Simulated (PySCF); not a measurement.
CBrF3, SMILES `FC(F)(F)Br`.

Level of theory: B3LYP/def2-SVPD (PySCF), at a geometry from GFN2-xTB. No frequency check shows the geometry to be a minimum. GFN2-xTB bond lengths at metals and heavier atoms can be off by up to 0.1 Å and shapes distorted, which carries into these values.

Coordinates in Å:

```
F1      -1.2712   -1.2113   -0.2587
C2      -0.8186   -0.0000    0.0000
F3      -1.2712    0.3816    1.1783
F4      -1.2712    0.8297   -0.9197
Br5      1.1210    0.0000    0.0000
```

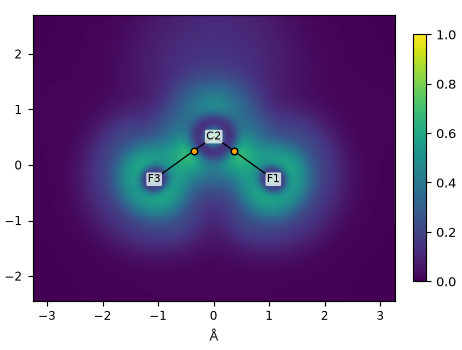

Localised orbital locator (LOL) in the plane of F1, C2 and F3, with bond paths and bond critical points (dots).

What values does LOL take at the bond critical points in this plane?

Answer. F1–C2 and C2–F3: about 0.48. Values above 0.5 mark slow, localised electrons, as in shared pairs; low values at a critical point mark a polar or closed-shell contact whose critical point lies between the shells.

Where along F1–C2 does the critical point lie?

Answer. 0.87 Å from F1 and 0.45 Å from C2.

Run time: 12 s on 1 thread of Intel(R) Xeon(R) Platinum 8259CL CPU @ 2.50GHz (Skylake/Cascade Lake), on a shared host, peak memory 0.54 GiB.
